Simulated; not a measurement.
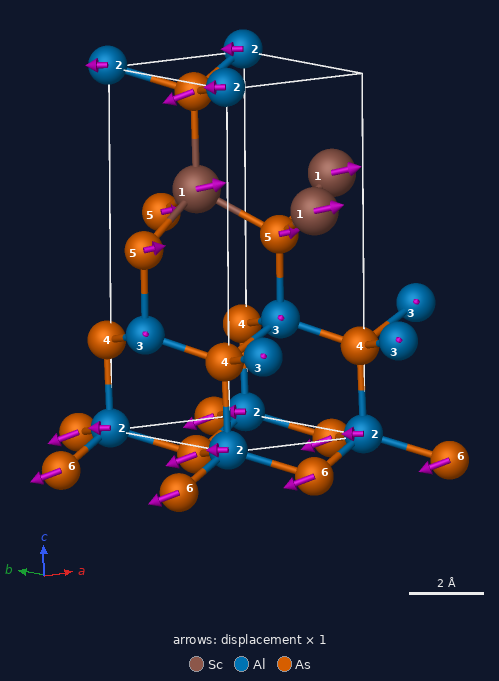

This is a relaxation of a crystal of ScAl₂As₃ (built on the MnCd2Te3-156 type type). The starting structure is drawn; purple arrows show the displacements (the part carried along by the change of the cell is left out), at their true length.

Style: ball-and-stick. Shown: the cell of the calculation, from a free direction.

Case: shaken.

These are results of an electronic-structure code, DFT, PBEsol, plane waves, PAW, not measurements.

The input:
```yaml
crystal:
  lattice:
    - [4.0202673383, -0.0035837677, -0.0153430268]
    - [-2.0132373083, 3.4838354487, -0.0303665237]
    - [-0.038786182, -0.1110333527, 10.3351958306]
  atoms:
    - { symbol: Sc, position: [0.3714126832, 0.6893660611, 0.6669491847] }
    - { symbol: Al, position: [-0.0068348007, 0.002123732, 1.0064841054] }
    - { symbol: Al, position: [0.6876662523, 0.3482371491, 0.31590697] }
    - { symbol: As, position: [0.002265714, 0.0368801789, 0.2464652216] }
    - { symbol: As, position: [0.6234569089, 0.2800592152, 0.5561333386] }
    - { symbol: As, position: [0.3672405337, 0.7024584635, 0.9353776164] }
kpoints:
  mp_grid: { grid: [6, 6, 2] }
hamiltonian:
  xc: pbesol
scf:
  occupations: { method: fermi_dirac, width: 0.05 }
relax:
  f_tol: 0.01
  cell: {}
  max_steps: 120
```

Run as
```bash
dft run input.yaml --threads 2 --pin off --max-ram 2211MiB --backend cpu --events-out ev --progress --plain --runs-dir out
```

Describe the change and its energy.

Over 13 accepted moves (16 points after the start) the energy falls by 160 meV per atom. The largest force component goes from 1.7 to 0.0027 eV/Å. The pressure goes from 1.87 to 0.00 GPa. The line search rejected the trial step at point 10 of the run, counted from 0. At 2 points the geometry stayed and the basis and grid were re-selected for the new cell (energy shift of 0.2 meV per atom at most each time). As6 moves most relative to the cell: 0.92 Å roughly along [−3 2 −1]. Largest moves by element: As 0.92 Å, Sc 0.87 Å, Al 0.63 Å. Cell: a 4.020 → 3.957 Å (−1.6 %), b 4.024 → 3.957 Å (−1.7 %), c 10.336 → 10.127 Å (−2.0 %), α 90.9° → 78.7°, β 90.4° → 101.3°. Volume −7.5 %. Among the contacts that change: Sc1–As6 4.872 → 2.976 Å, Sc1–As6 (another image) 4.832 → 2.975 Å, Sc1–As5 2.382 → 2.610 Å, Sc1–As5 (another image) 2.828 → 2.610 Å. New near contacts form, among them: Sc1–As6 (4.83 → 2.97 Å), Sc1–As6 (4.87 → 2.98 Å). Among the angles between lasting bonds that change: Sc1–As6–Al2 108.4° → 164.1°, As5–Sc1–As6 117.2° → 169.1°, As5–Sc1–As6 118.9° → 88.5°. Within 0.06 Å the space group is P1 at the start and R3m at the end; at a tighter tolerance it can be lower.

The PBEsol relaxation behind this (6 atoms in its input) needed 2.2 min of wall time on 2 threads of Arm Neoverse V2, with a peak memory of 0.48 GiB. The host was shared, so the time is rough. The program was a development build.
